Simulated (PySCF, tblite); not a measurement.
# C₂H₈BrGeSi radical: geometry, infrared bands and EPR parameters

Aim: predict the infrared bands and EPR parameters of C₂H₈BrGeSi radical (`C[SiH2][CH][GeH2][Br]`).

Computed with tblite 0.8.0 and PySCF 2.14.0, with density-fitted response routines of our own, on a single molecule in the gas phase. Atoms are numbered from 0 throughout.

## (1) The molecule as given

13 atoms, charge 0, multiplicity 2; geometry from: force field or distance geometry start.

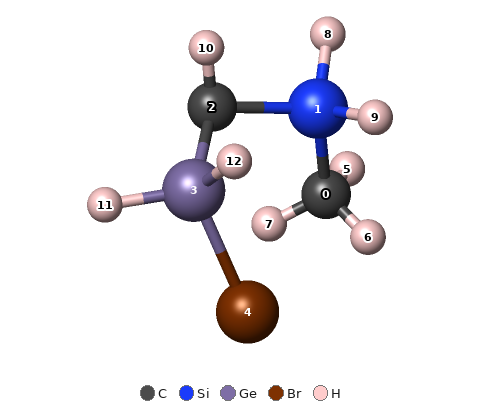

As it starts; carbon dark grey, silicon blue, germanium purple, bromine brown, hydrogen pink, atoms numbered.

## (2) Optimising the geometry with GFN2-xTB

The job: settings as JSON, then the geometry in Å.

```
{"job": {"kind": "relax", "xc": "GFN2-xTB", "basis": "xTB"}, "charge": 0, "multiplicity": 2}
C     -1.687300     0.764300     0.360700
Si    -0.898600    -0.880200     0.033200
C      0.542700    -0.569300    -1.138700
Ge     2.022000     0.263600    -0.220200
Br     1.338100     2.004600     1.186800
H     -2.767400     0.652600     0.053300
H     -1.568200     0.998200     1.425000
H     -1.268600     1.581400    -0.244700
H     -1.817300    -1.739700    -0.710000
H     -0.456900    -1.477900     1.300600
H      0.836400    -1.588400    -1.484200
H      3.027500     0.872800    -1.200600
H      2.693300    -0.881500     0.620900
```

Started as:

```console
$ OMP_NUM_THREADS=1 python probes_run.py task.json out
```

One launch serves the whole session: the jobs run in the order shown.

The program printed:

```text
step      E/eV     max force
  0    -436.34206    1.645
  1    -436.45036    1.112
  2    -436.54641    0.891
  3    -436.62556    1.048
  4    -436.71352    0.695
  5    -436.74083    0.493
  6    -436.77158    0.517
  7    -436.79227    0.443
  8    -436.81300    0.362
  9    -436.82752    0.262
 10    -436.83919    0.331
 11    -436.85098    0.330
 12    -436.86554    0.328
 13    -436.88143    0.346
 14    -436.89547    0.325
 15    -436.90532    0.296
 16    -436.91320    0.248
 17    -436.92094    0.209
 18    -436.92766    0.181
 19    -436.93382    0.231
 20    -436.93900    0.239
 21    -436.94295    0.241
 22    -436.94500    0.246
 23    -436.94776    0.115
 24    -436.94968    0.120
 25    -436.95178    0.111
 26    -436.95327    0.112
 27    -436.95445    0.079
 28    -436.95528    0.070
 29    -436.95606    0.082
 30    -436.95679    0.079
 31    -436.95727    0.059
 32    -436.95753    0.039
 33    -436.95777    0.044
 34    -436.95814    0.064
 35    -436.95869    0.103
 36    -436.95931    0.108
 37    -436.95975    0.068
 38    -436.95999    0.035
 39    -436.96017    0.051
 40    -436.96045    0.069
 41    -436.96088    0.083
 42    -436.96139    0.078
 43    -436.96181    0.045
 44    -436.96206    0.039
 45    -436.96224    0.045
 46    -436.96250    0.053
 47    -436.96303    0.087
 48    -436.96397    0.116
 49    -436.96502    0.102
 50    -436.96578    0.113
 51    -436.96654    0.094
 52    -436.96740    0.136
 53    -436.96830    0.164
 54    -436.96971    0.181
 55    -436.97132    0.120
 56    -436.97250    0.125
 57    -436.97417    0.223
 58    -436.97730    0.238
 59    -436.98038    0.237
 60    -436.98161    0.171
 61    -436.98410    0.149
 62    -436.98499    0.099
 63    -436.98624    0.071
 64    -436.98842    0.110
 65    -436.98964    0.108
 66    -436.99071    0.067
 67    -436.99137    0.073
 68    -436.99200    0.107
 69    -436.99271    0.136
 70    -436.99401    0.086
 71    -436.99527    0.037
 72    -436.99561    0.064
 73    -436.99577    0.038
 74    -436.99599    0.041
 75    -436.99624    0.033
 76    -436.99646    0.036
 77    -436.99666    0.030
 78    -436.99683    0.027
 79    -436.99697    0.055
 80    -436.99716    0.046
 81    -436.99739    0.047
 82    -436.99773    0.033
 83    -436.99791    0.044
 84    -436.99815    0.040
 85    -436.99837    0.036
 86    -436.99859    0.033
 87    -436.99874    0.027
 88    -436.99884    0.047
 89    -436.99894    0.033
 90    -436.99906    0.025
 91    -436.99921    0.019
 92    -436.99940    0.035
 93    -436.99961    0.036
 94    -436.99978    0.037
 95    -436.99988    0.029
 96    -436.99997    0.030
 97    -437.00006    0.033
 98    -437.00018    0.033
 99    -437.00033    0.036
100    -437.00064    0.052
101    -437.00107    0.058
102    -437.00155    0.049
103    -437.00189    0.034
104    -437.00207    0.035
105    -437.00223    0.033
106    -437.00245    0.039
107    -437.00277    0.049
108    -437.00311    0.048
109    -437.00331    0.050
110    -437.00345    0.043
111    -437.00354    0.031
112    -437.00363    0.018
113    -437.00370    0.016
114    -437.00375    0.015
115    -437.00378    0.016
116    -437.00381    0.015
117    -437.00385    0.014
118    -437.00390    0.020
119    -437.00395    0.024
120    -437.00401    0.029
121    -437.00407    0.027
122    -437.00414    0.016
123    -437.00418    0.012
124    -437.00422    0.016
125    -437.00425    0.021
126    -437.00430    0.023
127    -437.00438    0.021
128    -437.00449    0.021
129    -437.00461    0.027
130    -437.00469    0.019
131    -437.00472    0.013
132    -437.00474    0.008
```

The steps of the relaxation: (not every step is listed)

```
step  energy from step 0 (eV)  largest force (eV/Å)
   0                   0.0000                1.6445
   1                  -0.1083                1.1125
   2                  -0.2043                0.8907
   3                  -0.2835                1.0481
   4                  -0.3715                0.6948
   5                  -0.3988                0.4929
   6                  -0.4295                0.5170
   7                  -0.4502                0.4428
   8                  -0.4709                0.3620
  19                  -0.5918                0.2311
  30                  -0.6147                0.0789
  41                  -0.6188                0.0828
  52                  -0.6253                0.1363
  63                  -0.6442                0.0715
  74                  -0.6539                0.0406
  85                  -0.6563                0.0361
  96                  -0.6579                0.0303
 107                  -0.6607                0.0485
 118                  -0.6618                0.0199
 127                  -0.6623                0.0212
 128                  -0.6624                0.0211
 129                  -0.6626                0.0271
 130                  -0.6626                0.0189
 131                  -0.6627                0.0126
 132                  -0.6627                0.0083
```

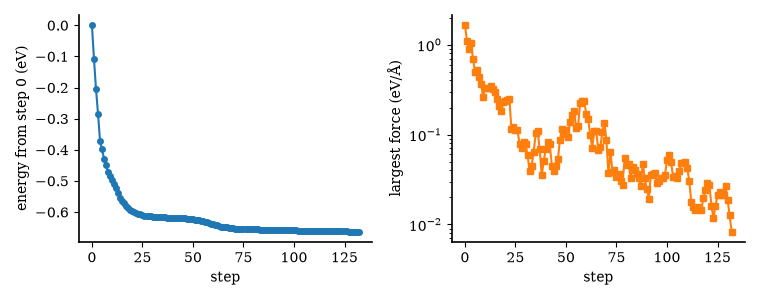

Energy and force, step by step.

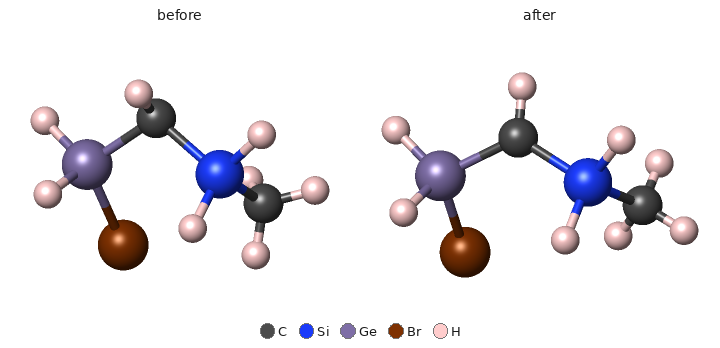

The geometry before (left) and after (right).

Close pairs (by a distance rule), those that changed most:

```
   bond  before (Å)  after (Å)  change (Å)
Ge3–H12       1.571      1.513      -0.058
 C0–Si1       1.853      1.906      +0.053
Ge3–Br4       2.341      2.289      -0.051
  C0–H5       1.129      1.085      -0.043
 C2–H10       1.115      1.080      -0.035
 Si1–C2       1.883      1.865      -0.019
Ge3–H11       1.531      1.514      -0.017
  C0–H7       1.100      1.086      -0.013
```

The end geometry stands in the next job.

## (3) Vibrational analysis with GFN2-xTB

The job: settings as JSON, then the geometry in Å.

```
{"job": {"kind": "ir", "xc": "GFN2-xTB", "basis": "xTB"}, "charge": 0, "multiplicity": 2}
C     -1.946496     0.696429     0.251682
Si    -0.931562    -0.905665     0.062881
C      0.632338    -0.518684    -0.876026
Ge     2.280033     0.063024    -0.083295
Br     1.850712     1.885674     1.233727
H     -2.872036     0.492831     0.781052
H     -1.394807     1.447663     0.810277
H     -2.200951     1.118713    -0.716250
H     -1.680164    -1.900172    -0.715075
H     -0.580004    -1.429910     1.389010
H      0.608926    -0.555028    -1.955313
H      3.321308     0.526043    -1.080386
H      2.908315    -0.920432     0.879989
```

The program printed:

```text
mode    cm-1     km/mol
  1      15.2      1.06
  2      43.4      2.37
  3      91.9      1.99
  4     129.3      1.39
  5     141.7      1.34
  6     202.7      1.07
  7     275.4      2.18
  8     370.1     45.18
  9     410.4     78.06
 10     437.3     31.55
 11     526.7     27.51
 12     588.3     13.89
 13     637.1     18.06
 14     650.7    172.77
 15     679.1    385.87
 16     723.5     63.37
 17     766.3    148.61
 18     801.4    290.55
 19     819.1     65.02
 20     828.2    104.27
 21     859.5     84.82
 22    1063.8     48.89
 23    1348.8      7.53
 24    1471.4      0.53
 25    1474.0      0.71
 26    1853.9    244.34
 27    1911.1    414.24
 28    2208.3    318.99
 29    2217.5    317.84
 30    3035.8      4.26
 31    3037.7     14.35
 32    3045.1     24.21
 33    3047.2     27.40
```

The strongest bands and the atoms that carry them (share of the mass-weighted mode):

```
cm⁻¹  km/mol                        atoms
 651   172.8   H9 44 %, H11 17 %, H8 17 %
 679   385.9  H12 37 %, H11 32 %, H8 13 %
 766   148.6             H9 45 %, H8 43 %
 801   290.6           H11 45 %, H12 42 %
1854   244.3           H11 53 %, H12 46 %
1911   414.2           H12 52 %, H11 46 %
2208   319.0                      H9 92 %
2218   317.8                      H8 93 %
```

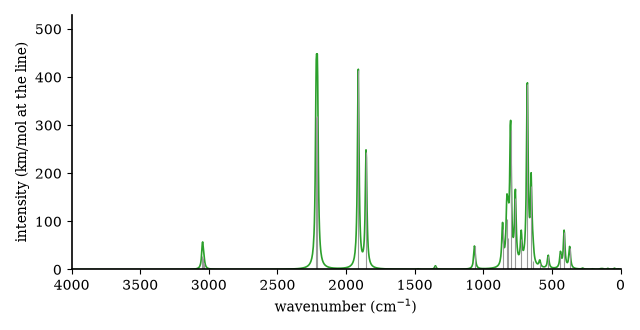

The infrared spectrum from these modes, unscaled. Lines are broadened to a width of 14 cm⁻¹ (Lorentzian).

## (4) g tensor and hyperfine couplings: B3LYP/def2-TZVP-core+pcH-1

The job, as its differences from that of step 3:

```diff
@@ -1,2 +1,2 @@
-{"job": {"kind": "ir", "xc": "GFN2-xTB", "basis": "xTB"}, "charge": 0, "multiplicity": 2}
+{"job": {"kind": "epr", "basis": "pcH-1"}, "charge": 0, "multiplicity": 2}
 C     -1.946496     0.696429     0.251682
```

Level: UKS B3LYP, def2-TZVP-core on Br Ge, pcH-1 on C H Si, non-relativistic, mean-field spin-orbit, GIAO.

The program printed:

```text
UKS, coarse grid
  cycle   1  E = -5021.67527803  |g| = 2.05e+00
  cycle   2  E = -5021.63165654  |g| = 1.04e+00
  cycle   3  E = -5021.73967138  |g| = 5.78e-01
  cycle   4  E = -5021.80674608  |g| = 7.39e-02
  cycle   5  E = -5021.80761072  |g| = 1.25e-02
  cycle   6  E = -5021.80764661  |g| = 4.52e-03
  cycle   7  E = -5021.80765929  |g| = 1.37e-03
  cycle   8  E = -5021.80766012  |g| = 6.82e-04
UKS, final grid
  cycle   1  E = -5021.80763382  |g| = 5.52e-04
  cycle   2  E = -5021.80763371  |g| = 7.46e-04
  cycle   3  E = -5021.80763397  |g| = 6.05e-05
  cycle   4  E = -5021.80763397  |g| = 4.78e-05
  cycle   5  E = -5021.80763397  |g| = 1.05e-05
E = -5021.80763397 Eh   <S^2> = 0.7538 (exact 0.7500)
g shifts (ppm)      1          2          3
  rmc          -140       -140       -140
  gc             44          6         33
  oz_so       -9498       -156        580
  total       -9593       -289        474
hyperfine (MHz)  atom isotope    a_iso     a_fc   dipolar eigenvalues
    0   13C      37.50      37.46     -4.27     -4.07      8.34
    1  29Si      39.80      39.87     -2.30      0.35      1.95
    2   13C      82.66      82.85    -72.92    -71.41    144.33
    3  73Ge      17.81      18.03     -1.16     -0.49      1.65
    4  79Br      35.10      30.50    -35.15    -33.91     69.06
    5    1H      11.34      11.34     -2.65     -1.12      3.77
    6    1H      -2.90      -2.89     -3.49     -0.91      4.39
    7    1H      -2.74      -2.75     -3.51     -1.11      4.62
    8    1H      18.76      18.76     -3.12     -2.42      5.54
    9    1H      15.62      15.63     -2.95     -2.45      5.40
   10    1H     -53.28     -53.27    -35.10     -0.86     35.95
   11    1H      -1.72      -1.69     -2.88     -2.22      5.10
   12    1H      41.09      41.13     -2.92     -1.85      4.77
```

Run time: 5.5 min. Hardware: 1 thread of Arm Neoverse V1, shared host; peak memory 1.1 GiB.

Principal g values 1.99273, 2.00203, 2.00279; g(iso) = 1.99918, against 2.00232 for a free electron.

Mean a(iso) over the nuclei that a row names, and the largest dipolar term of the row (other rows stand at the frozen geometry):

```
    nuclei  isotope  a(iso) (MHz)  a(iso) (G, at g = 2.0023)  largest dipolar term (MHz)
        C2      13C          82.7                       29.5                       144.3
       H10       1H         -53.3                      -19.0                        36.0
       Si1     29Si          39.8                       14.2                        -2.3
        C0      13C          37.5                       13.4                         8.3
       Br4     79Br          35.1                       12.5                        69.1
  H11, H12       1H          19.7                        7.0                         5.1
       Ge3     73Ge          17.8                        6.4                         1.6
    H8, H9       1H          17.2                        6.1                         5.5
H5, H6, H7       1H           1.9                        0.7                         4.6
```

Mulliken spin populations:

C0 0.04; Si1 -0.04; C2 1.00; Ge3 -0.03; Br4 0.03; H5 0.01; H6 0.00; H7 0.00; H8 0.01; H9 0.01; H10 -0.04; H11 0.00; H12 0.02

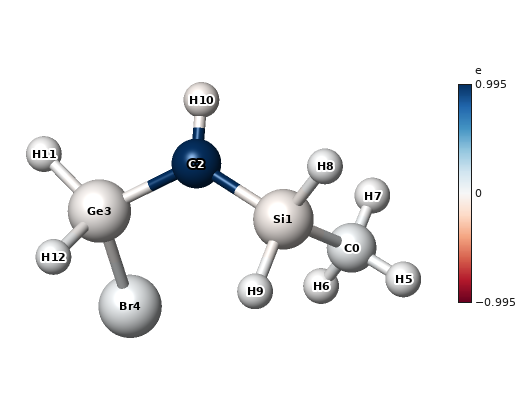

Mulliken spin populations, as colours on the atoms.

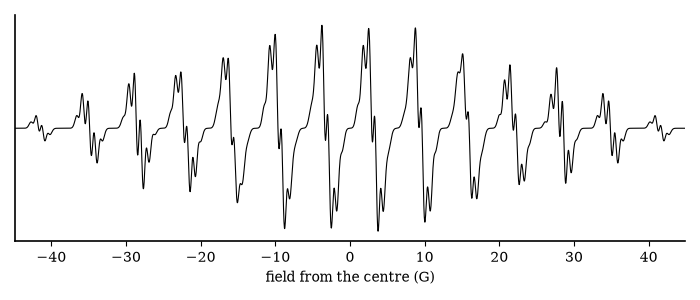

First-order isotropic spectrum (first derivative, main isotopes with spin only, couplings over 0.8 MHz, Gaussian width 0.3 G; couplings of the frozen geometry, rotation of groups not averaged beyond the rows shown).

Orbitals, density, ELF and potential are computed afterwards from the orbital file.

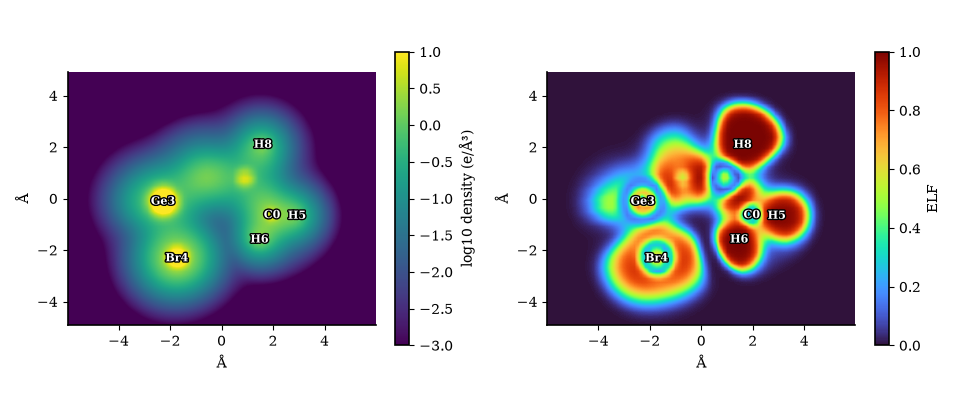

Density (left) and ELF (right) in a plane through or near 6 of the atoms.

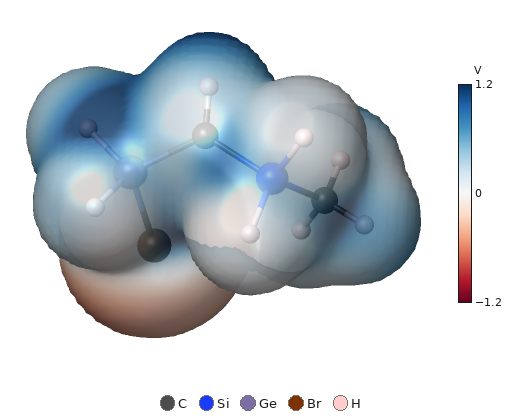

The potential that a unit positive charge feels on the 0.002 e/bohr³ surface, from -0.57 V near Br4 to 1.20 V near H11.

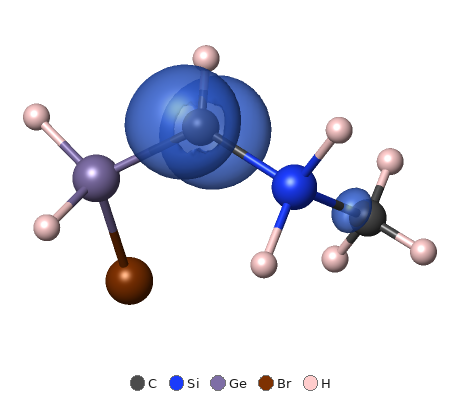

Spin density at ±0.04 e/Å³ (alpha excess blue, beta excess red).

## (5) Results

| quantity | value |
| --- | --- |
| strongest single infrared mode (GFN2-xTB) | 1911 cm⁻¹, 414 km/mol |
| zero-point energy (GFN2-xTB) | 51.1 kcal/mol |
| g(iso) (B3LYP) | 1.99918 |
| ⟨S²⟩ | 0.754 (exact 0.75) |
| largest a(iso) (averaged by class) | 13C on C2, 82.7 MHz |
| potential on the surface of density 0.002 e/bohr³, 1st and 99th percentile | -0.57 V and 1.20 V |

Relaxing lowered the energy by 0.663 eV in 132 steps; the close pair that moved most is Ge3–H12, from 1.571 to 1.513 Å. No mode is imaginary among the 33: a minimum at this level. The strongest single mode, at 1911 cm⁻¹, moves mainly H12 and H11. GFN2-xTB is a fitted tight-binding method: band positions and strengths are rough. Its intensities can rank the bands wrongly. Most of the unpaired spin sits on C2 (1.00 e). The isotropic g lies 3.1 ppt below the free-electron value. The hyperfine terms hold no scalar relativity, which the heavier nuclei need. These values are for one conformer; the search (at its own cheap level) found 2 more, at 0.10, 0.33 kcal/mol, and measured spectra average over such forms.
